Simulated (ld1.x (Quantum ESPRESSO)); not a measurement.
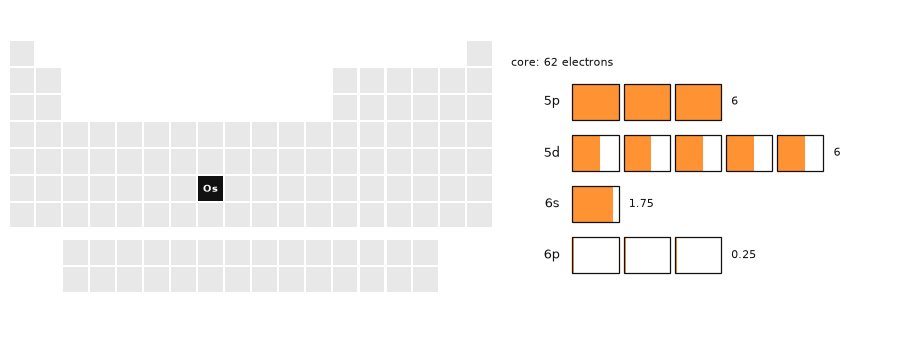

*Left, the place of osmium in the periodic table; right, the valence shells of the reference configuration: a box for each of the 2l + 1 orbitals, shaded by the share of the shell that is filled, with the electron count at the right.*

Run report: Os, pseudopotential generation (part 1 of 2)

- system: osmium (Os, Z = 76), core [Kr] 4d10 4f14 5s2, reference valence 5p6 5d6 6s1.75 6p0.25, valence charge 14.
- method: PAW potential, PBEsol, scalar-relativistic, made with ld1.x (Quantum ESPRESSO) 7.5

**Summary**

- outcome: generated, with a ghost state
- cutoffs needed: 55 Ry and 90 Ry (the cutoffs, on a coarse ladder, from which the occupation-weighted sum of valence levels, in a spherical-Bessel basis at the reference potential, stays within 10 and 1 mRy of its value at 400 Ry); ghost states and empty shells don't enter this sum
- ghost test: ghost state below the valence levels: s at -336.4 eV (spherical-Bessel basis up to 400 Ry, 20 bohr box)
- largest excitation error: -9.2 meV (all-electron minus pseudo) for 5p6 5d6 6s0 6p0, out of 7 test configurations
- lowest eigenvalue of the overlap operator S in a Bessel basis (separate test): 0.064 (p channel)
- density cutoff estimated by the generator: 392 Ry
- range over which the phases arctan(r u′/u) at the test radius agree within 0.05 rad (a looser test near the poles than one of phase shifts): s: up to about 3.3 Ry; p: over the whole range computed; d: over the whole range computed
- hardware: 1 CPU thread, shared host
- wall time: 2.6 s

**Notes**

The potential has a bound ghost state, so it can't be used as it stands.

**The input**
```
 &input
   title='Os', zed=76., rel=1, dft='PBESOL', iswitch=3,
   config='[Xe] 4f14 5d6 6s1.75 6p0.25',
   nld=3, rlderiv=2.85, eminld=-6.0, emaxld=5.0, deld=0.02
 /
 &inputp
   pseudotype=3, lpaw=.true., tm=.true., lloc=-1, rcloc=1.40,
   nlcc=.true., new_core_ps=.true.,
   which_augfun='PSQ', rmatch_augfun_nc=.true.,
   file_pseudopw='Os.UPF', file_wfcaegen='ae.wfc', file_wfcncgen='nc.wfc', file_beta='beta', file_chi='chi', file_wfcusgen='us.wfc'
 /
6
6S  1  0   1.75   0.00  1.85  2.60  0.0
6S  1  0   0.00   0.05  1.85  2.60  0.0
5P  2  1   6.00   0.00  1.55  1.65  0.0
6P  3  1   0.25   0.00  1.55  1.65  0.0
5D  3  2   6.00   0.00  1.00  1.30  0.0
5D  3  2   0.00   2.75  1.00  1.30  0.0
 &test
   configts(1)='5p6 5d6 6s1.75 6p0.25'
 /
```

**Input of the test run**
```
 &input
   title='Os', zed=76., rel=1, dft='PBESOL', iswitch=2,
   config='[Xe] 4f14 5d6 6s1.75 6p0.25'
 /
 &test
   file_pseudo='Os.UPF', nconf=8,
   configts(1)='5p6 5d6 6s1.75 6p0.25',
   configts(2)='5p6 5d6 6s2 6p0',
   configts(3)='5p6 5d6 6s1 6p0',
   configts(4)='5p6 5d6 6s0 6p0',
   configts(5)='5p6 5d7 6s1 6p0',
   configts(6)='5p6 5d6.5 6s1.5 6p0',
   configts(7)='5p6 5d6 6s1 6p1',
   configts(8)='5p6 5d6 6s0 6p2'
 /
```

Launched with:
```bash
ld1.x < Os.in > Os.out
```

**Log**
```
     Program LD1 v.7.5
     --------------------------- All-electron run ----------------------------

     Os
     scalar relativistic calculation

     atomic number is 76.00
     dft =PBESOL   lsd =0 sic =0 latt =0  beta=0.20 tr2=1.0E-14
     Exchange-correlation= PBESOL
                           (   1   4  10   8   0   0   0)
     mesh =1275 r(mesh) =  98.91557 a.u. xmin = -7.00 dx = 0.01250
     1 Ry =  13.60569312 eV, c = 137.03599908

     n l     nl                  e(Ry)          e(Ha)          e(eV)
     1 0     1S 1( 2.00)     -5428.2111     -2714.1055    -73854.5740
     2 0     2S 1( 2.00)      -945.4203      -472.7102    -12863.0991
     2 1     2P 1( 6.00)      -823.2446      -411.6223    -11200.8138
     3 0     3S 1( 2.00)      -220.0244      -110.0122     -2993.5851
     3 1     3P 1( 6.00)      -184.1591       -92.0795     -2505.6118
     4 0     4S 1( 2.00)       -46.4358       -23.2179      -631.7919
     4 1     4P 1( 6.00)       -34.6730       -17.3365      -471.7503
     3 2     3D 1(10.00)      -144.1002       -72.0501     -1960.5833
     5 0     5S 1( 2.00)        -6.7675        -3.3838       -92.0766
     5 1     5P 1( 6.00)        -3.7736        -1.8868       -51.3422
     4 2     4D 1(10.00)       -20.0780       -10.0390      -273.1746
     4 3     4F 1(14.00)        -3.8585        -1.9292       -52.4973
     5 2     5D 1( 6.00)        -0.4947        -0.2473        -6.7303
     6 0     6S 1( 1.75)        -0.4793        -0.2396        -6.5212
     6 1     6P 1( 0.25)        -0.1091        -0.0546        -1.4848

     final scf error:  3.4E-15 reached in  35 iterations

     Etot =  -34497.729659 Ry,  -17248.864830 Ha, -469365.523186 eV

     Ekin =   38242.568676 Ry,   19121.284338 Ha,  520316.653643 eV
     Encl =  -85514.543913 Ry,  -42757.271956 Ha,-1163484.642029 eV
     Eh   =   13440.635810 Ry,    6720.317905 Ha,  182869.166213 eV
     Exc  =    -666.390233 Ry,    -333.195117 Ha,   -9066.701014 eV

     normalization and overlap integrals

     s(1S/1S) =  1.000000  <r> =   0.0177  <r2> =    0.0004  r(max) =   0.0110
     s(2S/2S) =  1.000000  <r> =   0.0749  <r2> =    0.0066  r(max) =   0.0636
     s(2P/2P) =  1.000000  <r> =   0.0673  <r2> =    0.0055  r(max) =   0.0520
     s(3S/3S) =  1.000000  <r> =   0.1939  <r2> =    0.0430  r(max) =   0.1794
     s(3P/3P) =  1.000000  <r> =   0.1946  <r2> =    0.0439  r(max) =   0.1772
     s(4S/4S) =  1.000000  <r> =   0.4319  <r2> =    0.2106  r(max) =   0.4042
     s(4P/4P) =  1.000000  <r> =   0.4596  <r2> =    0.2402  r(max) =   0.4250
     s(3D/3D) =  1.000000  <r> =   0.1762  <r2> =    0.0364  r(max) =   0.1450
     s(5S/5S) =  1.000000  <r> =   1.0056  <r2> =    1.1356  r(max) =   0.9110
     s(5P/5P) =  1.000000  <r> =   1.1693  <r2> =    1.5494  r(max) =   1.0323
     s(4D/4D) =  1.000000  <r> =   0.4891  <r2> =    0.2769  r(max) =   0.4357
     s(4F/4F) =  1.000000  <r> =   0.5566  <r2> =    0.3823  r(max) =   0.4042
     s(5D/5D) =  1.000000  <r> =   1.8078  <r2> =    3.9479  r(max) =   1.3590
     s(6S/6S) =  1.000000  <r> =   2.9478  <r2> =    9.9393  r(max) =   2.4763
     s(6P/6P) =  1.000000  <r> =   4.6010  <r2> =   25.2320  r(max) =   3.4704

     ------------------------ End of All-electron run ------------------------

     --------------------- Generating PAW atomic setup --------------------

      Generating local potential from pseudized AE potential:
      Matching radius rcloc =   1.4000

      Local pseudo, rcloc= 1.411 Estimated cut-off energy=    12.66 Ry

      Computing core charge for nlcc:

       r > 0.86 : true rho core
      Core charge pseudized with two Bessel functions
      Integrated core pseudo-charge :  26.00
      Wfc-us  6S rcutus= 2.571  Estimated cut-off energy=     6.83 Ry
      Wfc-us  6S rcutus= 2.571  Estimated cut-off energy=     7.69 Ry
      Wfc-us  5P rcutus= 1.639  Estimated cut-off energy=    31.22 Ry
      Wfc-us  6P rcutus= 1.639  Estimated cut-off energy=    54.66 Ry
      Wfc-us  5D rcutus= 1.309  Estimated cut-off energy=    64.34 Ry
      Wfc-us  5D rcutus= 1.309  Estimated cut-off energy=    70.72 Ry

     Required augmentation: PSQ   radius:    2.600000

     Q pseudized with Bessel functions
     Expected ecutrho=     391.7103 due to l1=  2   l2=  2

     Estimated PAW energy = -773.884229 Ryd

     The PAW screened D coefficients
     1.67264     1.46475     0.00000     0.00000     0.00000     0.00000
     1.46475     1.28432     0.00000     0.00000     0.00000     0.00000
     0.00000     0.00000     3.44941     1.21868     0.00000     0.00000
     0.00000     0.00000     1.21868     0.34436     0.00000     0.00000
     0.00000     0.00000     0.00000     0.00000     0.64487     0.66149
     0.00000     0.00000     0.00000     0.00000     0.66149     0.68940

     The PAW descreened D coefficients (US)
     1.37429     1.15755     0.00000     0.00000     0.00000     0.00000
     1.15755     0.97504     0.00000     0.00000     0.00000     0.00000
     0.00000     0.00000     1.22293    -0.33930     0.00000     0.00000
     0.00000     0.00000    -0.33930    -0.27267     0.00000     0.00000
     0.00000     0.00000     0.00000     0.00000     0.55412     0.50678
     0.00000     0.00000     0.00000     0.00000     0.50678     0.46571

     ------------------- End of pseudopotential generation -------------------

     --------------------------- All-electron run ----------------------------

     Os
     scalar relativistic calculation

     atomic number is 76.00
     dft = SLA  PW   PSX  PSC   lsd =0 sic =0 latt =0  beta=0.20 tr2=1.0E-14
     Exchange-correlation=  SLA  PW   PSX  PSC
                           (   1   4  10   8   0   0   0)
     mesh =1275 r(mesh) =  98.91557 a.u. xmin = -7.00 dx = 0.01250
     1 Ry =  13.60569312 eV, c = 137.03599908

     n l     nl                  e(Ry)          e(Ha)          e(eV)
     1 0     1S 1( 2.00)     -5428.2111     -2714.1055    -73854.5740
     2 0     2S 1( 2.00)      -945.4203      -472.7102    -12863.0991
     2 1     2P 1( 6.00)      -823.2446      -411.6223    -11200.8138
     3 0     3S 1( 2.00)      -220.0244      -110.0122     -2993.5851
     3 1     3P 1( 6.00)      -184.1591       -92.0795     -2505.6118
     4 0     4S 1( 2.00)       -46.4358       -23.2179      -631.7919
     4 1     4P 1( 6.00)       -34.6730       -17.3365      -471.7503
     3 2     3D 1(10.00)      -144.1002       -72.0501     -1960.5833
     5 0     5S 1( 2.00)        -6.7675        -3.3838       -92.0766
     5 1     5P 1( 6.00)        -3.7736        -1.8868       -51.3422
     4 2     4D 1(10.00)       -20.0780       -10.0390      -273.1746
     4 3     4F 1(14.00)        -3.8585        -1.9292       -52.4973
     5 2     5D 1( 6.00)        -0.4947        -0.2473        -6.7303
     6 0     6S 1( 1.75)        -0.4793        -0.2396        -6.5212
     6 1     6P 1( 0.25)        -0.1091        -0.0546        -1.4848

     final scf error:  3.4E-15 reached in  35 iterations

     Etot =  -34497.729659 Ry,  -17248.864830 Ha, -469365.523186 eV

     Ekin =   38242.568676 Ry,   19121.284338 Ha,  520316.653643 eV
     Encl =  -85514.543913 Ry,  -42757.271956 Ha,-1163484.642029 eV
     Eh   =   13440.635810 Ry,    6720.317905 Ha,  182869.166213 eV
     Exc  =    -666.390233 Ry,    -333.195117 Ha,   -9066.701014 eV

     normalization and overlap integrals

     s(1S/1S) =  1.000000  <r> =   0.0177  <r2> =    0.0004  r(max) =   0.0110
     s(2S/2S) =  1.000000  <r> =   0.0749  <r2> =    0.0066  r(max) =   0.0636
     s(2P/2P) =  1.000000  <r> =   0.0673  <r2> =    0.0055  r(max) =   0.0520
     s(3S/3S) =  1.000000  <r> =   0.1939  <r2> =    0.0430  r(max) =   0.1794
     s(3P/3P) =  1.000000  <r> =   0.1946  <r2> =    0.0439  r(max) =   0.1772
     s(4S/4S) =  1.000000  <r> =   0.4319  <r2> =    0.2106  r(max) =   0.4042
     s(4P/4P) =  1.000000  <r> =   0.4596  <r2> =    0.2402  r(max) =   0.4250
     s(3D/3D) =  1.000000  <r> =   0.1762  <r2> =    0.0364  r(max) =   0.1450
     s(5S/5S) =  1.000000  <r> =   1.0056  <r2> =    1.1356  r(max) =   0.9110
     s(5P/5P) =  1.000000  <r> =   1.1693  <r2> =    1.5494  r(max) =   1.0323
     s(4D/4D) =  1.000000  <r> =   0.4891  <r2> =    0.2769  r(max) =   0.4357
     s(4F/4F) =  1.000000  <r> =   0.5566  <r2> =    0.3823  r(max) =   0.4042
     s(5D/5D) =  1.000000  <r> =   1.8078  <r2> =    3.9479  r(max) =   1.3590
     s(6S/6S) =  1.000000  <r> =   2.9478  <r2> =    9.9393  r(max) =   2.4763
     s(6P/6P) =  1.000000  <r> =   4.6010  <r2> =   25.2320  r(max) =   3.4704

     ------------------------ End of All-electron run ------------------------

     Computing logarithmic derivative in   2.85918
     Computing logarithmic derivative in   2.85918
     Computing the partial wave expansion
     R is outside the sphere for l=    0 j= 0.00
     R is outside the sphere for l=    0 j= 0.00
     R is outside the sphere for l=    1 j= 0.00
     R is outside the sphere for l=    1 j= 0.00
     R is outside the sphere for l=    2 j= 0.00
     R is outside the sphere for l=    2 j= 0.00

     ---------------------- Testing the pseudopotential ----------------------

     Os
     scalar relativistic calculation

     atomic number is 76.00   valence charge is 14.00
     dft = SLA  PW   PSX  PSC   lsd =0 sic =0 latt =0  beta=0.20 tr2=1.0E-14
     mesh =1275 r(mesh) =  98.91557 xmin = -7.00 dx = 0.01250

     n l     nl             e AE (Ry)        e PS (Ry)    De AE-PS (Ry)
     2 1     5P   1( 6.00)       -3.77358       -3.77359        0.00001
     3 2     5D   1( 6.00)       -0.49467       -0.49467        0.00000
     1 0     6S   1( 1.75)       -0.47930       -0.47930        0.00000
     3 1     6P   1( 0.25)       -0.10913       -0.10913       -0.00000

     eps = 7.3E-16  iter =  6

     Etot =  -34497.729659 Ry,  -17248.864830 Ha, -469365.523186 eV
     Etotps =  -773.884202 Ry,    -386.942101 Ha,  -10529.230966 eV

     Ekin =     249.822481 Ry,     124.911241 Ha,    3399.008012 eV
     Encl =    -464.669917 Ry,    -232.334959 Ha,   -6322.156296 eV
     Ehrt =     107.353472 Ry,      53.676736 Ha,    1460.618390 eV
     Ecxc =    -666.390238 Ry,    -333.195119 Ha,   -9066.701072 eV
     (Ecc =     -88.724482 Ry,     -44.362241 Ha,   -1207.158073 eV)

     ---------------------- End of pseudopotential test ----------------------
```

**Output of the test run (extracts)**
```
     ---------------------- Testing the pseudopotential ----------------------

     Os
     scalar relativistic calculation

     atomic number is 76.00   valence charge is 14.00
     dft =SLA  PW   PSX  PSC   lsd =0 sic =0 latt =0  beta=0.20 tr2=1.0E-14
     mesh =1275 r(mesh) =  98.91557 xmin = -7.00 dx = 0.01250

     n l     nl             e AE (Ry)        e PS (Ry)    De AE-PS (Ry)
     2 1     5P   1( 6.00)       -3.77358       -3.77359        0.00001
     3 2     5D   1( 6.00)       -0.49467       -0.49467        0.00000
     1 0     6S   1( 1.75)       -0.47930       -0.47930        0.00000
     3 1     6P   1( 0.25)       -0.10913       -0.10913       -0.00000

     eps = 5.7E-16  iter =  6

     Etot =  -34497.729659 Ry,  -17248.864830 Ha, -469365.523186 eV
     Etotps =  -773.884202 Ry,    -386.942101 Ha,  -10529.230966 eV

     Ekin =     249.822480 Ry,     124.911240 Ha,    3399.008004 eV
     Encl =    -464.669917 Ry,    -232.334958 Ha,   -6322.156288 eV
     Ehrt =     107.353472 Ry,      53.676736 Ha,    1460.618389 eV
     Ecxc =    -666.390238 Ry,    -333.195119 Ha,   -9066.701072 eV
     (Ecc =     -88.724482 Ry,     -44.362241 Ha,   -1207.158073 eV)

     ---------------------- End of pseudopotential test ----------------------

     ---------------------- Testing the pseudopotential ----------------------

     Os
     scalar relativistic calculation

     atomic number is 76.00   valence charge is 14.00
     dft =SLA  PW   PSX  PSC   lsd =0 sic =0 latt =0  beta=0.20 tr2=1.0E-14
     mesh =1275 r(mesh) =  98.91557 xmin = -7.00 dx = 0.01250

     n l     nl             e AE (Ry)        e PS (Ry)    De AE-PS (Ry)
     2 1     5P   1( 6.00)       -3.73822       -3.73825        0.00003
     3 2     5D   1( 6.00)       -0.46198       -0.46198        0.00000
     1 0     6S   1( 2.00)       -0.45476       -0.45476        0.00000
     3 1     6P   1( 0.00)       -0.09062       -0.09061       -0.00000

     eps = 5.8E-15  iter = 10

     Etot =  -34497.821361 Ry,  -17248.910680 Ha, -469366.770844 eV
     Etotps =  -773.975936 Ry,    -386.987968 Ha,  -10530.479064 eV
     dEtot_ae =      -0.091701 Ry
     dEtot_ps =      -0.091733 Ry,   Delta E=       0.000032 Ry

     Ekin =     249.931215 Ry,     124.965608 Ha,    3400.487416 eV
     Encl =    -465.299760 Ry,    -232.649880 Ha,   -6330.725745 eV
     Ehrt =     107.823596 Ry,      53.911798 Ha,    1467.014760 eV
     Ecxc =    -666.430987 Ry,    -333.215493 Ha,   -9067.255494 eV
     (Ecc =     -88.724482 Ry,     -44.362241 Ha,   -1207.158073 eV)

     ---------------------- End of pseudopotential test ----------------------

     ---------------------- Testing the pseudopotential ----------------------

     Os
     scalar relativistic calculation

     atomic number is 76.00   valence charge is 14.00
     dft =SLA  PW   PSX  PSC   lsd =0 sic =0 latt =0  beta=0.20 tr2=1.0E-14
     mesh =1275 r(mesh) =  98.91557 xmin = -7.00 dx = 0.01250

     n l     nl             e AE (Ry)        e PS (Ry)    De AE-PS (Ry)
     2 1     5P   1( 6.00)       -4.33293       -4.33269       -0.00024
     3 2     5D   1( 6.00)       -1.04243       -1.04236       -0.00006
     1 0     6S   1( 1.00)       -0.96931       -0.96933        0.00002
     3 1     6P   1( 0.00)       -0.51879       -0.51880        0.00001

     eps = 6.5E-15  iter = 14

     Etot =  -34497.114030 Ry,  -17248.557015 Ha, -469357.147125 eV
     Etotps =  -773.268333 Ry,    -386.634166 Ha,  -10520.851640 eV
     dEtot_ae =       0.615629 Ry
     dEtot_ps =       0.615869 Ry,   Delta E=      -0.000240 Ry

     Ekin =     249.160597 Ry,     124.580298 Ha,    3390.002617 eV
     Encl =    -456.280998 Ry,    -228.140499 Ha,   -6208.019232 eV
     Ehrt =      99.873431 Ry,      49.936716 Ha,    1358.847258 eV
     Ecxc =    -666.021363 Ry,    -333.010682 Ha,   -9061.682282 eV
     (Ecc =     -88.724482 Ry,     -44.362241 Ha,   -1207.158073 eV)

     ---------------------- End of pseudopotential test ----------------------

     ---------------------- Testing the pseudopotential ----------------------

     Os
     scalar relativistic calculation

     atomic number is 76.00   valence charge is 14.00
     dft =SLA  PW   PSX  PSC   lsd =0 sic =0 latt =0  beta=0.20 tr2=1.0E-14
     mesh =1275 r(mesh) =  98.91557 xmin = -7.00 dx = 0.01250

     n l     nl             e AE (Ry)        e PS (Ry)    De AE-PS (Ry)
     2 1     5P   1( 6.00)       -5.00198       -5.00169       -0.00030
     3 2     5D   1( 6.00)       -1.68717       -1.68710       -0.00007
     1 0     6S   1( 0.00)       -1.52758       -1.52764        0.00006
     3 1     6P   1( 0.00)       -1.00186       -1.00190        0.00004

     eps = 1.9E-15  iter =  7

     Etot =  -34495.868979 Ry,  -17247.934490 Ha, -469340.207344 eV
     Etotps =  -772.022844 Ry,    -386.011422 Ha,  -10503.905904 eV
     dEtot_ae =       1.860680 Ry
     dEtot_ps =       1.861358 Ry,   Delta E=      -0.000678 Ry

     Ekin =     247.687395 Ry,     123.843698 Ha,    3369.958690 eV
     Encl =    -445.708818 Ry,    -222.854409 Ha,   -6064.177398 eV
     Ehrt =      91.572460 Ry,      45.786230 Ha,    1245.906787 eV
     Ecxc =    -665.573882 Ry,    -332.786941 Ha,   -9055.593983 eV
     (Ecc =     -88.724482 Ry,     -44.362241 Ha,   -1207.158073 eV)

     ---------------------- End of pseudopotential test ----------------------

     ---------------------- Testing the pseudopotential ----------------------

     Os
     scalar relativistic calculation

     atomic number is 76.00   valence charge is 14.00
     dft =SLA  PW   PSX  PSC   lsd =0 sic =0 latt =0  beta=0.20 tr2=1.0E-14
     mesh =1275 r(mesh) =  98.91557 xmin = -7.00 dx = 0.01250

     n l     nl             e AE (Ry)        e PS (Ry)    De AE-PS (Ry)
     2 1     5P   1( 6.00)       -3.57578       -3.57452       -0.00126
     3 2     5D   1( 7.00)       -0.34776       -0.34757       -0.00020
     1 0     6S   1( 1.00)       -0.40180       -0.40198        0.00018
     3 1     6P   1( 0.00)       -0.06900       -0.06908        0.00008

     eps = 8.0E-15  iter = 10

     Etot =  -34497.797311 Ry,  -17248.898656 Ha, -469366.443638 eV
     Etotps =  -773.951403 Ry,    -386.975702 Ha,  -10530.145284 eV
     dEtot_ae =      -0.067652 Ry
     dEtot_ps =      -0.067201 Ry,   Delta E=      -0.000451 Ry

     Ekin =     249.924982 Ry,     124.962491 Ha,    3400.402611 eV
     Encl =    -466.883380 Ry,    -233.441690 Ha,   -6352.271993 eV
     Ehrt =     109.696680 Ry,      54.848340 Ha,    1492.499365 eV
     Ecxc =    -666.689685 Ry,    -333.344843 Ha,   -9070.775267 eV
     (Ecc =     -88.724482 Ry,     -44.362241 Ha,   -1207.158073 eV)

     ---------------------- End of pseudopotential test ----------------------
```

(Continued in part 2.)
